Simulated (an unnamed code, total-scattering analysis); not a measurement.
**From input file to S(Q): BeF2**

Aim: the structure of BeF2 at 1920 K, and the X-ray and neutron patterns it would give.

Method: ab initio molecular dynamics with the unnamed code (PBE, plane waves, PAW set soft_1, Nose-Hoover chain, no spin, fixed volume). Composition: Be 33.3, F 66.7 atom %; 72 atoms. The average runs over 1.06 ps of 72 atoms, so shells between rare elements are rough. Mean temperature 1928 K, largest m.s.d. 2.78 Å², energy drift +60 meV an atom (last third less first, no steady trend); the first quarter of the run is discarded. Preparation: a classical melt of SiO2 with the elements renamed and the cell rescaled, then 0.4 ps at 1920 K with a cheaper basis and a friction of 10 ps⁻¹ (mean temperature of the first stage 1713 K), too short to forget the start in full. So short a stretch relaxes bonds and nearest shells but still remembers its start.

## The run

The step of 1.5 fs has to resolve the fastest vibration, that of the lightest atoms and stiffest bonds. The volume is fixed, since the run is too short for a cell to find its own; the mean pressure then hints how far the functional is from its own density, with errors up to a few GPa from cell size, k-points and loose SCF steps (the program warns of the last). One k-point, Γ, is the usual economy for a cell of this size. Smeared occupations keep the forces smooth should levels come near the Fermi energy.

The input, input.yaml:

```yaml
crystal:
  lattice:
    - [9.8674, 0.0, 0.0]
    - [0.0, 9.8674, 0.0]
    - [0.0, 0.0, 9.8674]
  atoms:
    - { symbol: Be, position: [0.55874, 0.15394, 0.30914] }
    - { symbol: Be, position: [0.0429, 0.8324, 0.77324] }
    - { symbol: Be, position: [0.1421, 0.02409, 0.95406] }
    - { symbol: Be, position: [0.79924, 0.98002, 0.65245] }
[... 66 atom lines left out ...]
    - { symbol: F, position: [0.44201, 0.03826, 0.35386] }
    - { symbol: F, position: [0.17494, 0.65879, 0.46223] }
kpoints:
  mp_grid: { grid: [1, 1, 1] }
scf:
  occupations: { method: fermi_dirac, width: 0.1655 }
hamiltonian:
  xc: pbe
  pseudopotentials: { kind: paw, paw: { folder: soft_1 } }
output:
  forces: true
  stress: true
md:
  timestep: 1.5
  n_steps: 941
  ensemble: nvt_nose_hoover
  temperature: 1920.0
  initial_velocities: maxwell_boltzmann
  seed: 7
```

```console
$ dft run input.yaml --threads 4 --pin off --max-ram 10240MiB --backend cpu --events-out ev --progress --plain --runs-dir out
```

```text
Warning: md: disabling space-group detection — thermal motion breaks the input geometry's symmetry, so no spatial operation reduces the k-mesh or symmetrises the density; time reversal is kept, so that k and −k are [...]
Warning: output.stress: scf.convergence.dr2_threshold = 7.2e-8 eV (the default of an md: trajectory) is looser than the 7.2e-9 eV advised for a printed stress (1e-10 eV for each atom of the cell: 72). What an SCF [...]
Warning: RAYON_NUM_THREADS=4 ignored (pool sized by the plan → 4); use --threads N
band count auto-derived: 271 (N_el = 384.0; filled up to band 192; 264 by the electrons, moments and atoms)
Engine: dft, aarch64-unknown-linux-gnu
Pseudopotential: Be, paw, valence charge 2, recommended cutoff 420 eV (normal), soft_1/Be.paw
Pseudopotential: F, paw, valence charge 7, recommended cutoff 420 eV (normal), soft_1/F.paw
Functional definition: PBE
Crystal: 72 atoms, lattice volume = 960.745 Å³
Basis set: ecut = 420 eV, 18805 PW (Γ), exchange–correlation on 144×144×144 points (8 copies of the dense FFT grid, shifted against one another)
Bands: 271, of which v1, the nominal top of the filled ones, is band 192 counted from 1 (191 counted from 0)
k-points: 1
[... other set-up lines, SCF lines and steps between those shown are left out ...]
md step     0: t =     0.00 fs  T =  1920.0 K  F+E_penalty+E_count = -41108.15185524 eV  E_kin = 17.620723 eV  conserved = -41090.53113219 eV  P_inst = 1.7640 GPa  (11 SCF iters)
md step     1: t =     1.50 fs  T =  1944.0 K  F+E_penalty+E_count = -41108.37289562 eV  E_kin = 17.841317 eV  conserved = -41090.53156592 eV  P_inst = 1.5404 GPa  (9 SCF iters)
md step    37: t =    55.50 fs  T =  1984.4 K  F+E_penalty+E_count = -41108.61232122 eV  E_kin = 18.211719 eV  conserved = -41090.52790531 eV  P_inst = -0.7632 GPa  (5 SCF iters)
md step    74: t =   111.00 fs  T =  2046.9 K  F+E_penalty+E_count = -41108.77870670 eV  E_kin = 18.785594 eV  conserved = -41090.53686322 eV  P_inst = 0.6778 GPa  (5 SCF iters)
md step   111: t =   166.50 fs  T =  1929.3 K  F+E_penalty+E_count = -41106.84829063 eV  E_kin = 17.705985 eV  conserved = -41090.52835224 eV  P_inst = 2.1011 GPa  (7 SCF iters)
md step   148: t =   222.00 fs  T =  2035.7 K  F+E_penalty+E_count = -41106.22751611 eV  E_kin = 18.682613 eV  conserved = -41090.52508313 eV  P_inst = 2.4620 GPa  (5 SCF iters)
md step   185: t =   277.50 fs  T =  1924.9 K  F+E_penalty+E_count = -41103.30084023 eV  E_kin = 17.665443 eV  conserved = -41090.50630106 eV  P_inst = 3.4506 GPa  (5 SCF iters)
md step   222: t =   333.00 fs  T =  2087.1 K  F+E_penalty+E_count = -41103.77513179 eV  E_kin = 19.154183 eV  conserved = -41090.50859000 eV  P_inst = -0.0647 GPa  (5 SCF iters)
md step   259: t =   388.50 fs  T =  1845.7 K  F+E_penalty+E_count = -41101.15203070 eV  E_kin = 16.938924 eV  conserved = -41090.48077993 eV  P_inst = 0.6416 GPa  (5 SCF iters)
md step   296: t =   444.00 fs  T =  2348.3 K  F+E_penalty+E_count = -41105.85799633 eV  E_kin = 21.551437 eV  conserved = -41090.50465372 eV  P_inst = 1.6744 GPa  (7 SCF iters)
md step   333: t =   499.50 fs  T =  2040.8 K  F+E_penalty+E_count = -41105.35324832 eV  E_kin = 18.729138 eV  conserved = -41090.52584179 eV  P_inst = 2.2958 GPa  (5 SCF iters)
md step   370: t =   555.00 fs  T =  1854.4 K  F+E_penalty+E_count = -41106.19964511 eV  E_kin = 17.018838 eV  conserved = -41090.52331198 eV  P_inst = 3.3046 GPa  (9 SCF iters)
md step   407: t =   610.50 fs  T =  1775.3 K  F+E_penalty+E_count = -41106.40497166 eV  E_kin = 16.293119 eV  conserved = -41090.51883705 eV  P_inst = 1.0338 GPa  (5 SCF iters)
md step   444: t =   666.00 fs  T =  1828.2 K  F+E_penalty+E_count = -41106.68584892 eV  E_kin = 16.778586 eV  conserved = -41090.51897581 eV  P_inst = 1.9480 GPa  (5 SCF iters)
md step   481: t =   721.50 fs  T =  1850.5 K  F+E_penalty+E_count = -41106.15034243 eV  E_kin = 16.983111 eV  conserved = -41090.51868347 eV  P_inst = 1.1116 GPa  (6 SCF iters)
md step   518: t =   777.00 fs  T =  1859.7 K  F+E_penalty+E_count = -41105.12209843 eV  E_kin = 17.067560 eV  conserved = -41090.51608261 eV  P_inst = 3.0049 GPa  (5 SCF iters)
md step   555: t =   832.50 fs  T =  1730.8 K  F+E_penalty+E_count = -41102.35527148 eV  E_kin = 15.884276 eV  conserved = -41090.48680824 eV  P_inst = 2.0826 GPa  (6 SCF iters)
md step   592: t =   888.00 fs  T =  1726.2 K  F+E_penalty+E_count = -41100.66961441 eV  E_kin = 15.841945 eV  conserved = -41090.47982093 eV  P_inst = 2.9846 GPa  (7 SCF iters)
md step   629: t =   943.50 fs  T =  1882.6 K  F+E_penalty+E_count = -41099.86190468 eV  E_kin = 17.277140 eV  conserved = -41090.49191999 eV  P_inst = -0.1821 GPa  (5 SCF iters)
md step   666: t =   999.00 fs  T =  1900.9 K  F+E_penalty+E_count = -41098.25499824 eV  E_kin = 17.445778 eV  conserved = -41090.48489076 eV  P_inst = 2.3770 GPa  (5 SCF iters)
md step   703: t =  1054.50 fs  T =  2085.4 K  F+E_penalty+E_count = -41100.01599291 eV  E_kin = 19.138359 eV  conserved = -41090.47479478 eV  P_inst = 0.9557 GPa  (6 SCF iters)
md step   740: t =  1110.00 fs  T =  2085.0 K  F+E_penalty+E_count = -41100.76206492 eV  E_kin = 19.135409 eV  conserved = -41090.50429584 eV  P_inst = 2.9233 GPa  (9 SCF iters)
md step   777: t =  1165.50 fs  T =  1806.1 K  F+E_penalty+E_count = -41098.80755757 eV  E_kin = 16.575274 eV  conserved = -41090.49723278 eV  P_inst = 0.7338 GPa  (6 SCF iters)
md step   814: t =  1221.00 fs  T =  1897.4 K  F+E_penalty+E_count = -41100.06665553 eV  E_kin = 17.413533 eV  conserved = -41090.50716890 eV  P_inst = 2.3347 GPa  (5 SCF iters)
md step   851: t =  1276.50 fs  T =  1808.1 K  F+E_penalty+E_count = -41100.04083864 eV  E_kin = 16.593602 eV  conserved = -41090.50762410 eV  P_inst = 1.5791 GPa  (6 SCF iters)
md step   888: t =  1332.00 fs  T =  1844.0 K  F+E_penalty+E_count = -41101.34380157 eV  E_kin = 16.923642 eV  conserved = -41090.50692670 eV  P_inst = 1.2324 GPa  (5 SCF iters)
md step   925: t =  1387.50 fs  T =  2106.3 K  F+E_penalty+E_count = -41104.64126285 eV  E_kin = 19.330593 eV  conserved = -41090.51756587 eV  P_inst = 2.1539 GPa  (5 SCF iters)
[... last step's energies and forces left out ...]
--- MD trajectory: 941 steps, t = 0.0 → 1411.5 fs ---
  final state: T = 2021.7 K   F+E_penalty+E_count = -41104.41770273 eV   E_kin = 18.553908 eV
  conserved energy: peak-to-peak 9.307e-2 eV (1.293e-3 eV/atom) over 1411.5 fs
```

Run time: 79 min on 4 threads of Arm Neoverse V1, on a shared host, peak memory 1.1 GiB.

## Analysis

S(Q) is the Faber–Ziman total, Σ ci cj fi fj (Sij − 1)/⟨f⟩² + 1. Below 4 Å⁻¹ the partials are summed on the cell's own reciprocal vectors (from 0.64 Å⁻¹) and folded with a Gaussian of σ = 0.14 Å⁻¹; above it they are transforms of g(r) out to 6.7 Å, tapered over the last 40 %. The fold lowers sharp peaks, and with so few vectors their positions are good to about 0.1 Å⁻¹. X-rays take neutral-atom form factors, neutrons coherent lengths (Be 7.79, F 5.654 fm). G(r) = 4πrρ₀[g(r) − 1] carries the resolution of a Lorch-windowed transform up to 20 Å⁻¹. The patterns are simulated, not measured. The cell is small: beyond half the box only the part of each shell inside it is counted, and low-Q values rest on few vectors. It is averaged over 142 frames.

| T (K) | state | density (g/cm³) | first clear X-ray maximum (Å⁻¹) | its height (X-ray) | first clear neutron maximum (Å⁻¹) | its height (neutron) | Be–F (Å) | F around Be | F–F (Å) | held | D over the elements, rough (10⁻⁹ m²/s) |
| --- | --- | --- | --- | --- | --- | --- | --- | --- | --- | --- | --- |
| 1920 | liquid | 1.950 | 2.89 | 1.55 | 1.63 | 1.27 | 1.53 | 3.87 | 2.53 | volume, 1.9 GPa mean | - |

neutron S(Q):

```csv
Q (Å⁻¹),1920 K
0.8,0.27
1.1,0.54
1.4,0.98
1.7,1.23
2.0,0.96
2.3,0.74
2.6,0.69
2.9,0.74
3.2,0.78
3.5,0.75
3.8,0.79
4.1,0.88
4.4,1.05
4.7,1.25
5.0,1.37
5.3,1.33
5.6,1.16
5.9,0.98
6.2,0.89
6.5,0.86
6.8,0.85
7.1,0.86
7.4,0.89
7.7,0.96
8.0,1.02
8.3,1.06
8.6,1.07
8.9,1.07
```

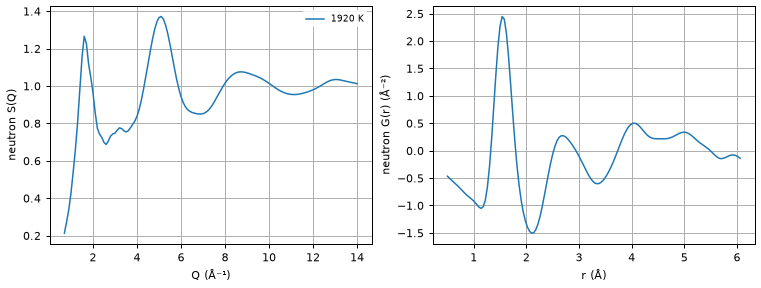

S(Q) and G(r) at each stop.

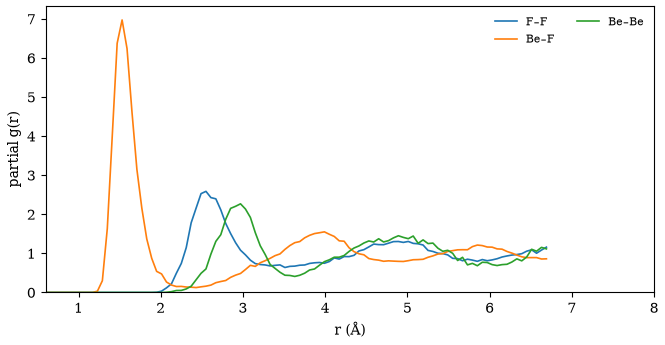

Partial pair functions at the last stop.

At 1920 K the maxima of S(Q), Q in Å⁻¹ (height), are X-ray: 2.89 (1.55), 5.29 (1.33), 8.28 (1.06); neutron: 1.63 (1.27), 5.08 (1.37), 8.72 (1.08). Weak or low-Q maxima rest on few vectors and may or may not be a real pre-peak: X-ray 1.61 (0.71). Its shells:

```
 pair  first peak (Å)  g there  first minimum (Å)  g there                  neighbours  X-ray weight (f = Z)  neutron weight
 Be–F            1.53      6.9               2.42     0.13  3.9 F per Be, 1.9 Be per F                  0.30            0.48
  F–F            2.53      2.6               3.56     0.67                         8.8                  0.67            0.35
Be–Be            2.95      2.3               3.62     0.43                         3.9                  0.03            0.17
```

Bonded neighbours (only these pairs count: cutoffs Be–F 2.42 Å): Be: 3 18 %, 4 78 %, 5 3.9 %; F: 1 9.3 %, 2 88 %, 3 2.4 %. F–Be–F peak at 106° and Be–F–Be peak at 140°. These counts come from 15 frames.

**Reading.** The first Be–F shell holds 3.9 F at 1.53 Å. The first F–F shell holds 8.8 F at 2.53 Å, with no empty gap behind it, so neighbours come and go. In Bhatia–Thornton form S_CC/(c₁c₂) peaks at 2.80 Å⁻¹ with 2.43, the mark of chemical order: unlike neighbours are preferred. Unlike atoms are nearest: the pair functions peak at 1.53 Å (Be–F) and 2.53 Å (F–F). The ratio of these peaks, 1.65 (±0.04), compares with 1.73 for a triangle, 1.63 for a tetrahedron and 1.41 for an octahedron, and Be has 3.9 anions. The weights that differ most between the probes (X-ray, neutron): F–F 0.67 and 0.35, Be–F 0.30 and 0.48 and Be–Be 0.03 and 0.17. The first neutron maximum, at 1.63 Å⁻¹, has Q r₁ = 2.5, far below the 7.7 of dense packing: it marks order on a period of 3.9 Å, between structural units.

[Logs are printed without paths, hosts, clocks, repeated set-up lines and the standing remarks that a program may print on its own settings, such as how far it seeks lower states.]
